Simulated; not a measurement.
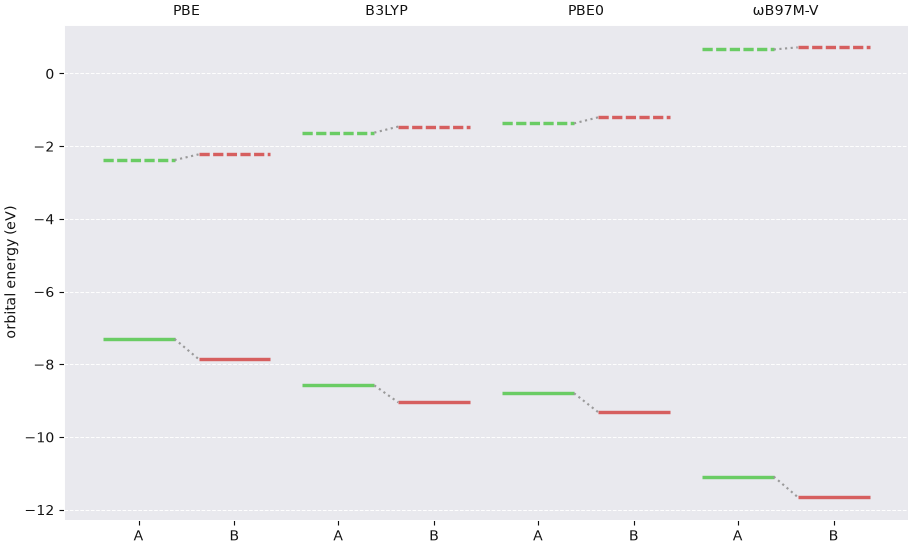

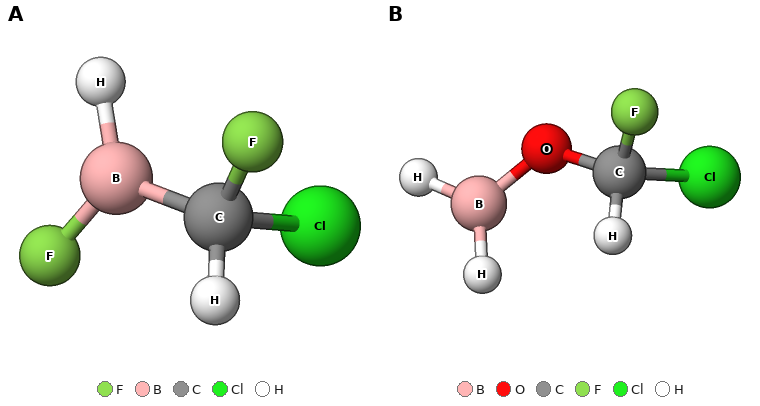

One change: A, CH₂BClF₂ (SMILES FB[C@H](F)Cl), becomes B, CH₃BClFO (SMILES BO[C@H](F)Cl). BHF (bound through B) on C is replaced by BH₂O (bound through O). HOMO (solid) and LUMO (dashed) computed in def2-TZVPP at PBE0-D4/def2-TZVP geometries, both minima by their frequencies, gas phase. Empty levels above zero depend strongly on the basis.

> What does the change do to HOMO and LUMO?

PBE: the HOMO falls by 0.55 eV, the LUMO rises by 0.16 eV, and the separation goes from 4.92 to 5.63 eV. B3LYP: the HOMO falls by 0.47 eV, the LUMO rises by 0.17 eV, and the separation goes from 6.95 to 7.59 eV. PBE0: the HOMO falls by 0.52 eV, the LUMO rises by 0.17 eV, and the separation goes from 7.42 to 8.11 eV. ωB97M-V: the HOMO falls by 0.56 eV, the LUMO rises by 0.06 eV, and the separation goes from 11.75 to 12.37 eV.

> Do the functionals agree on the effect?

They agree on the direction for both levels; the HOMO shift lies between −0.56 and −0.47 eV and the LUMO shift between 0.06 and 0.17 eV, while the separations themselves differ by up to 6.8 eV between functionals.

Caveats: one conformer of each flexible molecule.
